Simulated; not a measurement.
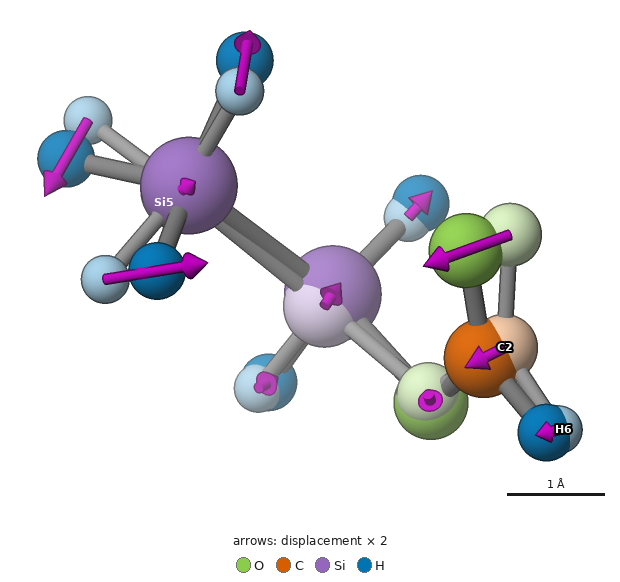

This is a relaxation of CH6O2Si2 (coarse preliminary run). The starting structure is drawn faded, the final one solid; purple arrows show the displacements, magnified 2 times. The two geometries are superimposed by the best rigid fit.

Style: ball-and-stick. Shown from a free direction.

The start comes from a force field.

The calculation used RKS PBE-D4/def2-SVP. Settings: force threshold 0.03 eV/Å; at most 200 steps.

**What happened in the run?**

The energy falls by 21.9 kJ/mol in 11 accepted moves (12 points after the start). Largest force component: 1.2 eV/Å at the start, 0.0088 eV/Å at the end. The line search rejected the trial step at point 2 of the run, counted from 0. The atom that moves furthest after the best rigid fit is an H atom (0.65 Å). Largest moves by element: H 0.65 Å, O 0.51 Å, C 0.24 Å, Si 0.18 Å. Among the contacts that change: Si–Si 2.287 → 2.353 Å, O–Si 1.699 → 1.759 Å, H–Si 1.445 → 1.500 Å, H–Si 1.485 → 1.509 Å. Bond angles that change, for instance: C–O–Si 125.5° → 116.3°, O–Si–H 110.3° → 101.4°, H–Si–H 105.1° → 110.7°. Among other motions, groups turn about Si–Si by about 25°.

Cost: a run of the calculation behind this (11 atoms in its input) took 16 s (wall time) on 4 threads of Arm Neoverse V1. The host was shared, so the time is rough. The program was a development build.
